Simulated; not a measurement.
# CSeS (built on the sites of a database entry of CSO): phonon inputs changed

Aim: a phonon run on CSeS (built on the sites of a database entry of CSO) at the usual settings, then tests of other inputs against it.

Program: an electronic-structure code. Level of theory: DFT PBEsol, scalar-relativistic, plane waves, PAW. Results are calculated unless marked as measured.

The structure was built from a prototype and need not be the compound's stable phase.

**1. Starting point**

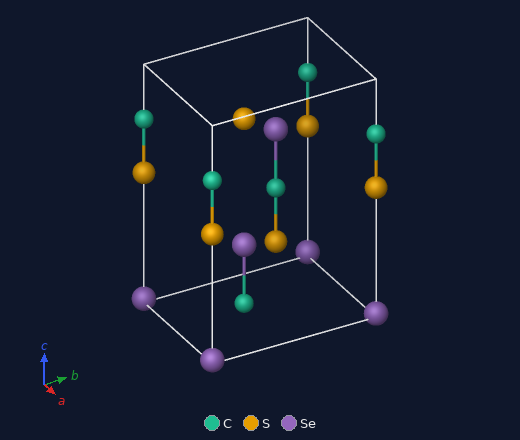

The cell as given, slightly off an axis (carbon teal, sulfur orange, selenium purple). This picture shows the conventional cell, with its axes. Bonds to atoms that aren't drawn are left out. Some periodic images of atoms are drawn too.

**2. Zone-centre response**

The cell comes from relaxations at this level that are not shown. The zone centre comes first: it holds the modes that light can see, as far as symmetry allows. The response to a homogeneous field gives the Born charges and the dielectric tensor, and its change with displacement the Raman tensors.

input.yaml reads:

```yaml
crystal:
  lattice:
    - [3.3296575095, 1.922377031, 2.3003501208]
    - [-3.3296575095, 1.922377031, 2.3003501208]
    - [0.0, -3.8447589472, 2.3003460382]
  atoms:
    - { symbol: C, position: [0.7698437678, 0.7698437678, 0.7698437678] }
    - { symbol: S, position: [0.5445756631, 0.5445756631, 0.5445756631] }
    - { symbol: Se, position: [1.0157805691, 1.0157805691, 1.0157805691] }
kpoints:
  mp_grid: { grid: [6, 6, 6] }
hamiltonian:
  xc: pbesol
scf:
  occupations: { method: fixed }
output:
  eigenvalues: true
phonons:
  method: dfpt
  dielectric: true
  rigid_motions: translations
  raman: true
```

The run is started by

```bash
$ dft run input.yaml --threads 4 --pin off --max-ram 7168MiB --backend cpu --events-out ev --progress --plain --runs-dir out
```

Numbers of over 12 decimals in the logs are rounded to 6 here.

The log of the run:

```text
Engine: dft, aarch64-unknown-linux-gnu
Pseudopotentials: kind: paw
Pseudopotential: C, paw, valence charge 4, recommended cutoff 420 eV (normal), C.paw
Pseudopotential: S, paw, valence charge 6, recommended cutoff 420 eV (normal), S.paw
Pseudopotential: Se, paw, valence charge 16, recommended cutoff 420 eV (normal), Se.paw
Functional definition: PBEsol
  exchange = pbesol_x
  correlation = pbesol_c
Crystal: 3 atoms, lattice volume = 88.345 Å³
Basis set: ecut = 420 eV, 1723 PW (Γ), exchange–correlation on 60×60×60 points (8 copies of the dense FFT grid, shifted against one another)
Bands: 17, of which v1, the nominal top of the filled ones, is band 13 counted from 1 (12 counted from 0)
Symmetry: 6 space group operations
k-points: 68 of 216 (irreducible under 2 space group operations, time reversal used)
Non-local potential: C, projectors of the file, l = 0: 2, l = 1: 2, l = 2: 1
Non-local potential: S, projectors of the file, l = 0: 2, l = 1: 2, l = 2: 2
Non-local potential: Se, projectors of the file, l = 0: 2, l = 1: 2, l = 2: 3, l = 3: 1
PAW form: soft (Blöchl's): semilocal exchange-correlation on the pseudo side does not see the compensation charge
PAW frozen core: C, regenerated for the run's functional, and the local potential with it (the file was generated under x = pbe(κ = 0.804, μ = 0.219515), c = pbe(β = 0.066725))
PAW frozen core: S, regenerated for the run's functional, and the local potential with it (the file was generated under x = pbe(κ = 0.804, μ = 0.219515), c = pbe(β = 0.066725))
PAW frozen core: Se, regenerated for the run's functional, and the local potential with it (the file was generated under x = pbe(κ = 0.804, μ = 0.219515), c = pbe(β = 0.066725))
PAW one-centre angular grid: C, 110 points (default); XC on 64 Gauss nodes
PAW one-centre angular grid: S, 110 points (default); XC on 64 Gauss nodes
PAW one-centre angular grid: Se, 590 points (default); XC on 64 Gauss nodes
Initial density: superposition of atomic densities (neutral atoms: chi_scale 0, normalization atom), corrected by the library's trained network
Initial wavefunctions: pseudopotential atomic-orbital guess
Functional: x = pbesol(κ = 0.804, μ = 0.123457), c = pbesol(β = 0.046)
SCF iter   1: F=—  HF=-6553.984164 eV  |F-HF|=—  |Δ(HF+E_count)|=         —  Δρ=4.12e-3  dr2=2.63e-2  ethr=1.77e-3  ⟨swp⟩=5.0  Hψ=5422  notcnv=0  defer=136
preconditioner: auto → Resta (q_TF=auto, 2.225 Å⁻¹)  ε∞=3.2  [insulator: Δε(μ)=2.567 eV  Ē_g=10.564 eV  n_scr=18 (ndim 8)  ℏωp=15.8 eV  f_vac=0.131  ε∞_Penn≈3.2]
SCF iter   2: F=—  HF=-6553.978683 eV  |F-HF|=—  |Δ(HF+E_count)|=   5.48e-3  Δρ=1.84e-3  dr2=3.97e-3  ethr=1.01e-4  ⟨swp⟩=2.0  Hψ=2178  notcnv=0  defer=136
SCF iter   3: F=—  HF=-6553.978591 eV  |F-HF|=—  |Δ(HF+E_count)|=   9.19e-5  Δρ=7.94e-4  dr2=6.88e-4  ethr=1.53e-5  ⟨swp⟩=2.0  Hψ=1768  notcnv=0  defer=136
SCF iter   4: F=—  HF=-6553.979001 eV  |F-HF|=—  |Δ(HF+E_count)|=   4.10e-4  Δρ=2.01e-4  dr2=7.08e-5  ethr=2.65e-6  ⟨swp⟩=2.3  Hψ=1687  notcnv=0  defer=136
SCF iter   5: F=—  HF=-6553.979047 eV  |F-HF|=—  |Δ(HF+E_count)|=   4.54e-5  Δρ=7.12e-5  dr2=5.27e-6  ethr=2.72e-7  ⟨swp⟩=2.0  Hψ=1617  notcnv=0  defer=124
SCF iter   6: F=—  HF=-6553.979057 eV  |F-HF|=—  |Δ(HF+E_count)|=   9.93e-6  Δρ=2.83e-5  dr2=1.44e-6  ethr=2.03e-8  ⟨swp⟩=2.1  Hψ=1748  notcnv=0
SCF iter   7: F=—  HF=-6553.979056 eV  |F-HF|=—  |Δ(HF+E_count)|=   2.32e-7  Δρ=9.62e-6  dr2=1.09e-7  ethr=5.54e-9  ⟨swp⟩=2.9  Hψ=2049  notcnv=0
SCF iter   8: F=—  HF=-6553.979056 eV  |F-HF|=—  |Δ(HF+E_count)|=   8.18e-8  Δρ=3.59e-6  dr2=1.85e-8  ethr=4.20e-10  ⟨swp⟩=2.1  Hψ=1690  notcnv=0
SCF iter   9: F=—  HF=-6553.979057 eV  |F-HF|=—  |Δ(HF+E_count)|=   9.23e-9  Δρ=1.41e-6  dr2=2.71e-9  ethr=7.11e-11  ⟨swp⟩=2.0  Hψ=1531  notcnv=0
SCF iter  10: F=-6553.979057 eV  HF=-6553.979057 eV  |F-HF|=4.37e-11  |Δ(HF+E_count)|=   1.16e-9  Δρ=1.32e-7  dr2=1.70e-11  ethr=1.00e-12  ⟨swp⟩=7.7  Hψ=7927  notcnv=0
SCF 1 converged in 10 iterations: F = -6553.979057 eV  dr2 = 1.70e-11
  greatest PAW one-centre occupation: 1.000 electrons in one spin orbital (limit 2), on the Se atom at site 2 (counted from 0), in its partial waves of l = 2
NSCF: frozen V_eff on 2 k-points
DFPT response loops at Γ: preconditioner auto → none (the input reference at scf.mixing.eps_inf says where Resta's filter doesn't serve); β = 0.50; Broyden in place of MSR1
── the response to a field inside a basis, on 10×10×10 k-points: an SCF that follows is theirs, and a resumed run solves both again ──
Bands: 14, of which v1, the nominal top of the filled ones, is band 13 counted from 1 (12 counted from 0)
k-points: 110 of 1000 (time reversal used)
Initial density: handed on by an earlier stage of this run
Initial wavefunctions: pseudopotential atomic-orbital guess (no wavefunctions were taken with the density)
Eigensolver: Dense (110 Hₖ)
SCF iter   1: F=—  HF=-6553.978021 eV  |F-HF|=—  |Δ(HF+E_count)|=         —  Δρ=1.18e-4  dr2=2.78e-6  ethr=1.00e-1
preconditioner: auto → Resta (q_TF=auto, 2.225 Å⁻¹)  ε∞=4.3  [insulator: Δε(μ)=2.531 eV  Ē_g=8.741 eV  n_scr=18 (ndim 8)  ℏωp=15.8 eV  f_vac=0.116  ε∞_Penn≈4.3]
SCF iter   2: F=—  HF=-6553.978023 eV  |F-HF|=—  |Δ(HF+E_count)|=   2.15e-6  Δρ=6.12e-5  dr2=8.46e-7  ethr=1.07e-8
SCF iter   3: F=—  HF=-6553.978024 eV  |F-HF|=—  |Δ(HF+E_count)|=   9.46e-7  Δρ=2.29e-5  dr2=1.76e-7  ethr=3.25e-9
SCF iter   4: F=—  HF=-6553.978024 eV  |F-HF|=—  |Δ(HF+E_count)|=   9.63e-8  Δρ=3.43e-6  dr2=4.43e-9  ethr=6.78e-10
SCF iter   5: F=—  HF=-6553.978024 eV  |F-HF|=—  |Δ(HF+E_count)|=   3.41e-9  Δρ=7.31e-7  dr2=4.71e-10  ethr=1.70e-11
SCF iter   6: F=—  HF=-6553.978024 eV  |F-HF|=—  |Δ(HF+E_count)|=  2.20e-10  Δρ=2.85e-7  dr2=1.15e-10  ethr=1.81e-12
SCF iter   7: F=-6553.978024 eV  HF=-6553.978024 eV  |F-HF|=1.09e-11  |Δ(HF+E_count)|=  1.73e-11  Δρ=9.27e-8  dr2=6.62e-12  ethr=1.00e-12
SCF 1 converged in 7 iterations: F = -6553.978024 eV  dr2 = 6.62e-12
DFPT response loops at Γ: mixed as the last ones told, above
DFPT response loops at Γ: mixed as the last ones told, above
SCF converged after 10 iterations
Free energy (F): -6553.979057 eV
Harris-Foulkes:  -6553.979057 eV  (|F-HF|=4.37e-11)
Internal energy: -6553.979057 eV  (E = F + TS)
E sigma→0 (E₀):  -6553.979057 eV
Fermi energy:    1.321326 eV
--- Per-component energies (eV) ---
  E_band       = -529.711813
  E_kinetic    = 307.385633
  E_local      = -3538.089681  (includes V_loc(G=0)·N_el)
  E_nonlocal   = -535.063477
  E_hartree    = 1634.215277
  E_xc         = -242.603503
  E_vxc        = -238.514465  (∫ρ·V_xc dr)
  E_paw        = -2547.257300  (= ΣΔE_a)
  E_vpaw       = 206.140235  (= ΣTr[D̂ρ^β])
  E_aug_tail   = -0.000581  (compensation charges beyond the density's cutoff)
  E_ewald      = -1633.656925
  E_core_change = 1.091500  (= ΣΔE_core)
  E_smearing   = -0.000000  (= −TS)
  E_closure    = -0.000000  (closes the sum)
  Σ components = -6553.979057   (vs F -6553.979057, Δ=0.00e0)
--- Band table (eV; the first three rows and the last of 68) ---
  k-point 0: bands = [... 9 lower, -1.5392, -1.5392, 0.3450, 0.3450, 4.1786, 4.1786, 5.8255, 7.1170]
  k-point 1: bands = [... 9 lower, -1.7454, -1.5570, 0.4079, 0.4486, 4.1141, 4.2526, 6.3070, 7.3615]
  k-point 2: bands = [... 9 lower, -2.0320, -1.5886, 0.3948, 0.6688, 3.9566, 4.5905, 7.3294, 7.9227]
  k-point 67: bands = [... 9 lower, -2.4134, -2.4134, 0.2639, 0.2639, 5.0705, 5.0705, 7.1519, 8.7905]
--- Phonons (Γ-DFPT): 6 representative perturbations + reference, on 68 of 216 k-points (Σ response iterations 20) ---
  k mesh reduced under 2 symmetry operations, with k and −k counted as one. Each operation leaves every solved perturbation unchanged. A smaller set is not considered because the run solves the response to a homogeneous field
  ASR residual: 1.319e-4 → 0.000e0 eV/Å²; symmetrization residual: 2.392e-6 eV/Å²
  ASR residual per site (eV/Å²): 1.32e-4 5.76e-5 3.44e-6
  Γ frequencies (cm⁻¹): 0.00 0.00 0.00 43.14 43.14 333.74 333.74 513.00 1408.52
  ε∞ (high-frequency dielectric tensor):
        2.584684     0.000000     0.000000
        0.000000     2.584684    -0.000002
        0.000000    -0.000002     5.642745
  ε⁰ (static dielectric tensor: ions relaxed, cell fixed):
        2.684257     0.000000     0.000000
        0.000000     2.684257    -0.000002
        0.000000    -0.000002     6.131061
  ε⁰ − ε∞ (ionic part):
        0.099573     0.000000     0.000000
        0.000000     0.099573    -0.000000
        0.000000    -0.000000     0.488316
  softest optical mode at Γ: 43.14 cm⁻¹; the repairs (sum rule, projections) moved no ω² at Γ by more than (1.86 cm⁻¹)²
  Born effective charges Z* (e; rows j = field, columns β = displacement):
    site 0:
        -0.45448    0.00000    0.00000
         0.00000   -0.45448   -0.00000
        -0.00000   -0.00000    4.25087
    site 1:
         0.21879   -0.00000   -0.00000
        -0.00000    0.21879    0.00000
         0.00000    0.00000   -2.45371
    site 2:
         0.23569   -0.00000   -0.00000
        -0.00000    0.23569    0.00000
         0.00000    0.00000   -1.79716
  Z* charge neutrality: 7.468e-4 e pre-enforcement
  solved inside a basis spanned on kpoints, on 10×10×10 k-points: ε∞ is read to err by 1.5e-2, Z* by 1.7e-2 e (field_mesh: kpoints solves on kpoints); Z* is corrected for what the basis lacks
  Raman tensors (in the event stream and the table raman_tensors.tsv): an entry may err by 9.3e-2 Å², one of the second-order susceptibility by 4.0e-2 pm/V (basis, points and sum rule); their sum over the sites missed zero by 5.946e-5 Å² ahead of its enforcement
  optical modes at Γ without the LO–TO term, one row a degenerate level:
      ω (cm⁻¹)  modes    IR ((D/Å)²/amu)  static Raman (Å⁴/amu)  depolarisation
         43.14      2             0.0004               190.0966           0.750
        333.74      2             0.8944                 9.8151           0.750
        513.00      1             0.0219               538.2551           0.137
       1408.52      1            39.9630                24.8581           0.175
  optical modes at Γ + LO–TO along q̂ = [1.0000, 0.0000, 0.0000]:
      ω (cm⁻¹)  modes    IR ((D/Å)²/amu)  static Raman (Å⁴/amu)  depolarisation
         43.14      1             0.0002                95.0483           0.750
         43.16      1             0.0002                95.3023           0.750
        333.74      1             0.4472                 4.9076           0.750
        339.95      1             0.4472                 2.7113           0.750
        513.00      1             0.0219               538.2551           0.137
       1408.52      1            39.9630                24.8581           0.175
  optical modes at Γ + LO–TO along q̂ = [0.0000, 1.0000, 0.0000]:
      ω (cm⁻¹)  modes    IR ((D/Å)²/amu)  static Raman (Å⁴/amu)  depolarisation
         43.14      1             0.0002                95.0483           0.750
         43.16      1             0.0002                95.3023           0.750
        333.74      1             0.4472                 4.9076           0.750
        339.95      1             0.4472                 2.7113           0.750
        513.00      1             0.0219               538.2551           0.137
       1408.52      1            39.9630                24.8581           0.175
  optical modes at Γ + LO–TO along q̂ = [0.0000, 0.0000, 1.0000]:
      ω (cm⁻¹)  modes    IR ((D/Å)²/amu)  static Raman (Å⁴/amu)  depolarisation
         43.14      2             0.0004               190.0966           0.750
        333.74      2             0.8944                 9.8151           0.750
        513.09      1             0.0181               533.9949           0.138
       1467.96      1            39.9667                15.6965           0.748
```

The job ended after 3 min (4 threads of Arm Neoverse V1, shared host; peak memory 1.3 GiB; 12 min of CPU time).

This step gave:

```yaml
gap_on_the_k_mesh: 2.540 eV
volume_per_atom: 29.45 Å³
sum_rule_residual_before_enforcement: 1.32e-4 eV/Å²
miss_of_the_charge_sum_rule: 7.47e-4 e
estimated_error_of_the_dielectric_tensor: 0.01477
estimated_error_of_the_born_charges: 0.01706 e
point_group: 3m
highest_optical_mode_at_the_zone_centre_no_lo_to_term: 1409 cm⁻¹
lowest_optical_zone_centre_mode: 43.14 cm⁻¹
mean_high_frequency_dielectric_constant: 3.604
largest_born_charge_third_of_the_trace: 1.114 e
mean_static_dielectric_constant: 3.833
top_of_the_zone_centre_spectrum_with_the_field: 1468 cm⁻¹
```

Without the LO-TO term. Patterns of degenerate modes are one choice out of their space. Modes at Γ, with each element's share of the kinetic energy:

```csv
mode,frequency (cm⁻¹),symmetry,C %,S %,Se %
1,0.0,acoustic,10,26,64
2,0.0,acoustic,10,26,64
3,0.0,acoustic,10,26,64
4,43.1,E,2,65,33
5,43.1,E,2,65,33
6,333.7,E,88,9,3
7,333.7,E,88,9,3
8,513.0,A1,4,62,34
9,1408.5,A1,86,12,2
```

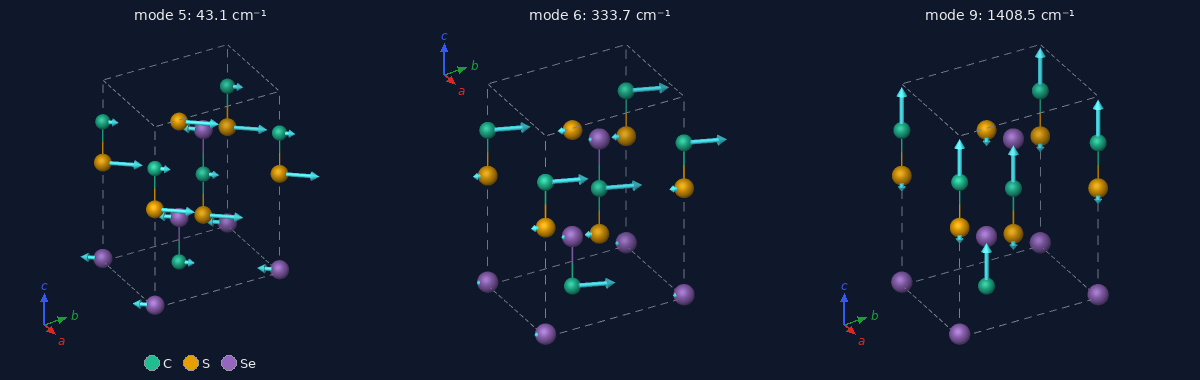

Displacement patterns of modes 5, 6 and 9 at Γ; arrows are exaggerated. Bonds to atoms that aren't drawn are left out. Some periodic images of atoms are drawn too.

Before it was imposed, the acoustic sum rule was missed by 1.3e-4 eV/Å² and the charge sum rule by 7.5e-4 e. Small misses are needed for a sound result but don't prove that mesh and cutoff are converged. The lowest optical mode is real, 43.1 cm⁻¹.

**3. Response at finite wavevector**

Stability and thermal properties need the whole zone. Linear response on a 2×2×2 q mesh gives force constants as far as a supercell of that size would, and the tensors from the zone-centre run are typed in so that the long-range dipole term is interpolated apart.

input.yaml, the sections that differ from step 2:

```yaml
phonons:
  method: dfpt
  qmesh: [2, 2, 2]
  temperatures: { t_max: 1000, t_step: 50 }
  qpath:
    path:
      - [[0.0, 0.0, 0.0], [0.5, 0.0, 0.0], [0.5, -0.5, 0.5], [0.40531491, -0.59468509, 0.40531491]]
      - [[0.40531491, 0.40531491, 0.40531491], [0.0, 0.0, 0.0], [0.5, -0.5, 0.0]]
    npoints: 10
  non_analytic_term:
    high_frequency_dielectric_tensor: [[2.5847, 0.0, 0.0], [0.0, 2.5847, 0.0], [0.0, 0.0, 5.6427]]
    born_effective_charges:
      - { species: C, tensor: [[-0.4545, 0.0, 0.0], [0.0, -0.4545, 0.0], [0.0, 0.0, 4.2509]] }
      - { species: S, tensor: [[0.2188, 0.0, 0.0], [0.0, 0.2188, 0.0], [0.0, 0.0, -2.4537]] }
      - { species: Se, tensor: [[0.2357, 0.0, 0.0], [0.0, 0.2357, 0.0], [0.0, 0.0, -1.7972]] }
    source: "zone-centre run at this cell"
# crystal, kpoints, hamiltonian, scf, output: as in step 2
```

The log of the run:

```text
Warning: phonons: the dynamical matrix that this run interpolates holds no multipole term above the dipole-dipole one, and a site of this crystal is no centre of inversion, so its interpolated transverse optical and acoustic branches and sound speeds can stay off near Gamma, and the density of states and the thermodynamics with them. What a run solves at a wave vector of phonons.qpoints, Gamma apart, where the deck admits one, is free of this, and under fd what a larger phonons.supercell samples
[...]
Crystal: 3 atoms, lattice volume = 88.345 Å³
Basis set: ecut = 420 eV, 1723 PW (Γ), exchange–correlation on 60×60×60 points (8 copies of the dense FFT grid, shifted against one another)
Bands: 17, of which v1, the nominal top of the filled ones, is band 13 counted from 1 (12 counted from 0)
Symmetry: 6 space group operations
k-points: 32 of 216 (time reversal used)
[...]
SCF iter   1: F=—  HF=-6553.984163 eV  |F-HF|=—  |Δ(HF+E_count)|=         —  Δρ=4.12e-3  dr2=2.63e-2  ethr=1.77e-3  ⟨swp⟩=5.0  Hψ=2551  notcnv=0  defer=64
[...]
SCF iter  11: F=-6553.979057 eV  HF=-6553.979057 eV  |F-HF|=0.00e0  |Δ(HF+E_count)|=  4.91e-11  Δρ=3.88e-8  dr2=1.90e-12  ethr=1.00e-12  ⟨swp⟩=7.8  Hψ=3174  notcnv=0
SCF 1 converged in 11 iterations: F = -6553.979057 eV  dr2 = 1.90e-12
[...]
NSCF: frozen V_eff on 32 k-points
[...]
DFPT response loops at q = (0, 0, 0) (fractional): preconditioner auto → none (the input reference at scf.mixing.eps_inf says where Resta's filter doesn't serve); β = 0.50; Broyden in place of MSR1
[...]
SCF converged after 11 iterations
Free energy (F): -6553.979057 eV
[...]
Internal energy: -6553.979057 eV  (E = F + TS)
E sigma→0 (E₀):  -6553.979057 eV
Fermi energy:    1.321326 eV
[...]
--- Band table (eV; the first three rows and the last of 32) ---
  k-point 0: bands = [... 9 lower, -1.5392, -1.5392, 0.3450, 0.3450, 4.1786, 4.1786, 5.8255, 7.1170]
  k-point 1: bands = [... 9 lower, -1.7454, -1.5570, 0.4079, 0.4486, 4.1141, 4.2526, 6.3070, 7.3615]
  k-point 2: bands = [... 9 lower, -2.0320, -1.5886, 0.3948, 0.6688, 3.9566, 4.5905, 7.3294, 7.9227]
  k-point 31: bands = [... 9 lower, -2.4134, -2.4134, 0.2639, 0.2639, 5.0705, 5.0705, 7.1519, 8.7905]
--- Phonons (Γ-DFPT): 6 representative perturbations + reference (Σ response iterations 20) ---
  ASR residual: 6.269e-5 → 0.000e0 eV/Å²; symmetrization residual: 1.439e-6 eV/Å²
  ASR residual per site (eV/Å²): 6.27e-5 3.63e-5 2.85e-5
  Γ frequencies (cm⁻¹): 0.00 0.00 0.00 43.14 43.14 333.74 333.74 513.00 1408.52
--- Phonons (arbitrary-q DFPT): 4 irreducible q on the 2×2×2 mesh ---
  q = [0.0000, 0.0000, 0.0000] (star 1, of the zone-centre solve; hermiticity 3.80e-8, symmetrization 1.92e-9): -0.00 -0.00 -0.00 43.14 43.14 333.74 333.74 513.00 1408.52
  q = [0.0000, 0.0000, -0.5000] (star 3, 9 solved perturbations on 68 of 216 k-point pairs; hermiticity 3.43e-8, symmetrization 9.42e-13): 0.41 24.37 29.98 42.66 48.84 328.74 330.13 511.51 1445.88
[...]
sum rule: each row above includes the acoustic sum rule's correction from the zone centre's row sums; it moved no ω² by more than (1.19 cm⁻¹)²
  mesh force constants: q→R imaginary residual 0.00e0; ASR residual 6.269e-5 → 0.000e0 eV/Å²; symmetrization residual 5.684e-14 eV/Å²
  interpolated dispersion: 53 rows × 9 modes
  density of states and harmonic sums: on the 14×14×14 q-mesh, interpolated from the force constants of a 2×2×2 supercell (with the dipole–dipole term of supplied tensors)
  largest difference from the sums on the solved wave vectors: F 1.71e-1 eV, S 1.84e-4 and C_V 1.31e-5 eV/K
  zero-point energy: 0.170214 eV/cell   skipped modes (ω ≤ 0): 374, of them read as no rigid motion or as one in doubt: 371 (1.275e0 modes/cell left out, lowest -25.88 cm⁻¹)   left out of the sums: 1.42e-1 of the cell's modes: C_V's classical limit lies that fraction below 3 k_B per atom; for a crystal, a wire or a layer, F and S can be off by more, and a phonons.interpolated_qmesh denser along its periods is the remedy for the sampling
```

Wall time 73 s (4 threads); peak memory 0.66 GiB; 4.7 min of CPU time.

Numbers from this step:

- sum-rule residual before enforcement: 6.27e-5 eV/Å²
- lowest frequency on the path: -25.88 cm⁻¹
- highest frequency on the path or at a solved wavevector: 1468 cm⁻¹
- lowest mode on the q mesh (acoustic modes at Γ apart): -25.88 cm⁻¹

Frequencies (cm⁻¹) solved at each irreducible wavevector; negative means imaginary. Frequencies by wavevector, by row:

```csv
q in reciprocal lattice units,star,mode 1,mode 2,mode 3,mode 4,mode 5,mode 6,mode 7,mode 8,mode 9
0 0 0,1,0,0,0,43.1,43.1,333.7,333.7,513,1408
0 0 -0.5,3,0.4,24.4,30,42.7,48.8,328.7,330.1,511.5,1446
0 -0.5 -0.5,3,-25.9,-2.4,27.4,38.7,51.5,335.3,338.8,512.2,1445
-0.5 -0.5 -0.5,1,2.2,2.2,25,47.6,47.6,329.2,329.2,510.3,1428
```

Symmetry leaves 4 wavevectors to solve. The lowest mode among them, the acoustic zeros apart, lies at q = (0, -0.5, -0.5) and is imaginary, 25.9i cm⁻¹, so the energy falls along it.

[end of part 1 of 3]

[Logs are printed without paths, hosts, clocks, repeated set-up lines and the standing remarks that a program may print on its own settings, such as how far it seeks lower states.]

[Hosts, paths, dates, database ids (printed as entryN), source tags and the programs' standing remarks are cut or masked in the printed files.]
